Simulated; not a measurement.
# The potential step between two gates: honeycomb BAs bilayer, AB

Two oppositely charged gates put a neutral stack in a displacement field D. The voltage between them is D/ε₀ times an electrical distance, shorter than the real one because the stack screens.

**Method.** Plane waves with PAW datasets (the program's set soft_2), PBE-D3(BJ); isolated slab, charged sheets 5 Å from the outer atoms behind model barriers, atoms held. Voltages count from the uncharged case.

| run | D/ε₀ (V/nm) | step in an electron's potential, upper less lower gate (eV) |
| --- | --- | --- |
| run 1 | −1.810 | −1.414 |
| run 2 | 0.000 | 0.000 |
| run 3 | 0.905 | 0.707 |
| run 4 | 1.810 | 1.415 |
| run 5 | 2.714 | 2.122 |
| run 6 | 3.619 | ? |

**Question.** What value belongs in the row marked “?”, and how far can the other rows tell?

A least-squares line through the 5 rows shown has slope 0.7816 and intercept 0.0003; no row lies more than 0.001 eV off it. The size of the slope, 0.782 nm, is the electrical distance; the sheets are 1.367 nm apart, and screening reaches beyond the outer atoms. At 3.619 it gives 0.7816 × 3.619 + 0.0003 = 2.829 eV, beyond the rows fitted. Rounding and scatter of the rows alone allow about ±0.001 eV there.

The run itself gives 2.828 eV: a miss of −0.001 eV, or 0.0 % of the value. Screening stays linear to within 1 % over this range.

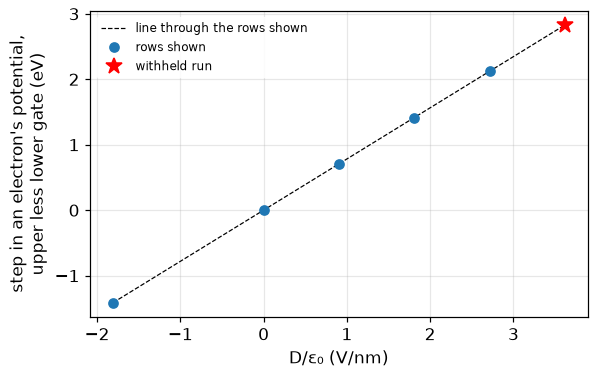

The fit and the withheld run.

Caveats: The gates are model sheets, not atoms.

Wall times in the study that this comes from, which may hold more runs than are used here (PBE-D3(BJ), BAs, 4 atoms, cutoff 420 eV), all on 4 threads of AMD EPYC 9R14 (Zen 4), shared host:

| run | k-mesh | runs | wall time |
| --- | --- | --- | --- |
| cell relaxation | 12×12×1 | 1 | 18 s |
| SCF, bands and DOS | 48×48×1 | 3 | 32 to 37 s each |
| SCF and bands | 48×48×1 | 3 | 35 s each |
